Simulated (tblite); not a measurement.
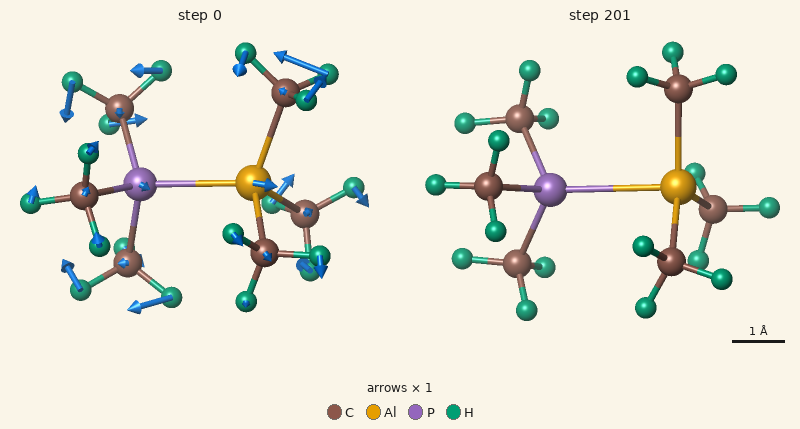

The structure of C₆H₁₈AlP before (left) and after (right) a relaxation, at one scale. The blue arrows give the displacements, at their true length.

A ball-and-stick model, seen at a tilt.

Theory: tblite, GFN2-xTB geometry optimisation, gas phase. 

**Describe what moved and what it gained.**

The largest move after the best rigid fit is that of an H atom, 1.17 Å. Largest moves by element: H 1.17 Å, Al 0.51 Å, P 0.23 Å, C 0.22 Å. Among the contacts that change: Al–P 2.279 → 2.576 Å, C–P 1.799 → 1.836 Å, C–H 1.115 → 1.089 Å, C–P 1.825 → 1.837 Å. Among the angles between lasting bonds that change: C–Al–P 113.8° → 95.6°, Al–P–C 105.8° → 119.1°, C–P–C 112.6° → 100.8°. Among other motions, groups turn about C–P by about 55°, C–P by about 40°. Over 201 geometry steps the energy falls by 1.306 eV. Cost: 1.7 s on 1 thread of AMD EPYC 9R45 96-Core Processor, on a shared host.
